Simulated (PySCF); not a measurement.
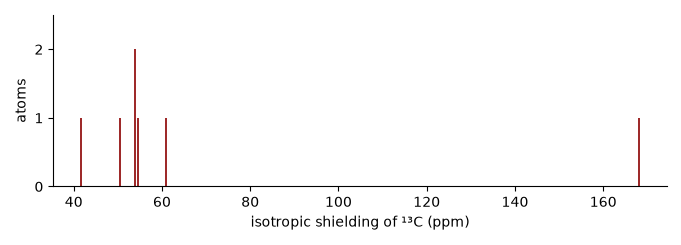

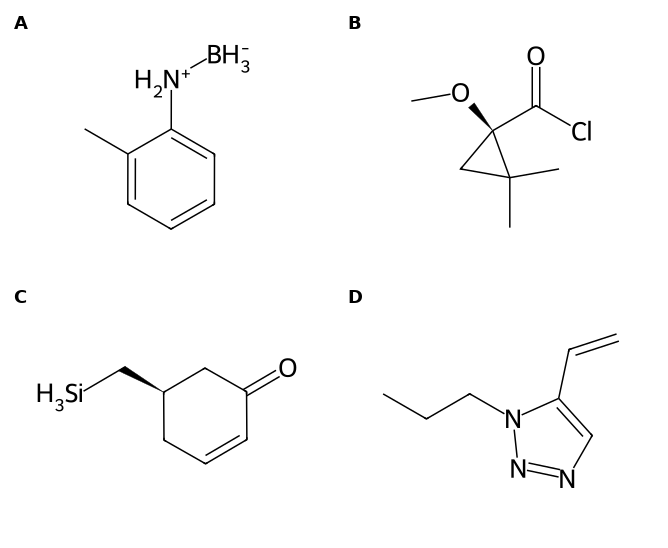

The sticks are computed shieldings of one of the molecules, for one fixed geometry (GFN2-xTB) with near-equal lines merged to their mean. Low shielding means a high chemical shift. Method: GIAO PBE0/pcSseg-1 NMR shielding, non-relativistic, gas phase (PySCF 2.14.0).

**Match the spectrum to a structure.**

A, `[BH3-][NH2+]c1ccccc1C`. Its 7 C atoms give lines at 41.7, 50.4, 53.8 (2 atoms), 54.6, 60.9, 168.1 ppm.

The geometry is semi-empirical. Around B, Si such bond lengths and angles can be off by a tenth of an ångström or more and by several degrees, and values that hang on the shape move with them.

Cost: 4 timed runs behind this (PBE0/pcSseg-1 NMR shielding; inputs of 21 atoms) took 65 to 87 s of wall time each, on one thread of Arm Neoverse N1. The hosts were shared with other jobs.
